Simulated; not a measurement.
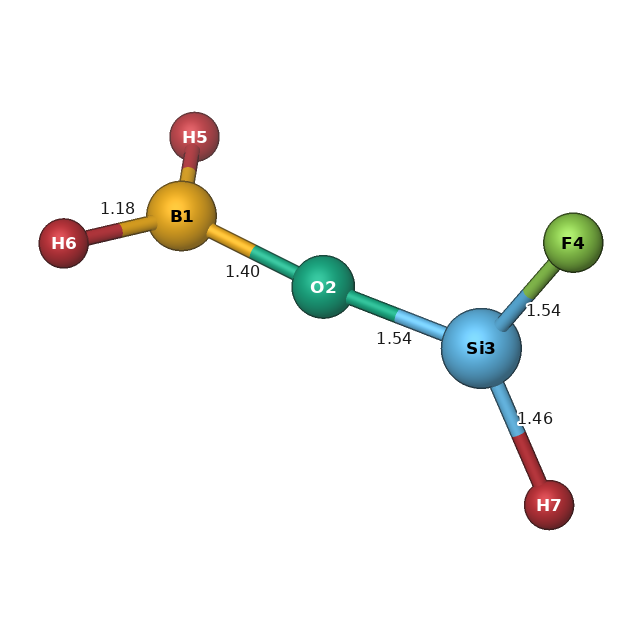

Bond lengths are marked in Å; every bond is drawn as one stick. State: charge +1, singlet. Computed geometry: PBE0-D4/def2-TZVP optimisation. No frequency run is at hand to confirm it as a minimum.

**Which of the marked bonds are single, double, triple or aromatic?**

B1–O2 single; B1–H6 single; O2–Si3 single; Si3–F4 single; Si3–H7 single. This is one Lewis structure.

**Write the SMILES.**

BO[SiH+]F

Time and hardware: the PBE0-D4/def2-TZVP relaxation behind this (7 atoms in its input) took 18 s of wall time on 2 threads of Arm Neoverse V2. The host was shared, and the program was a development build.
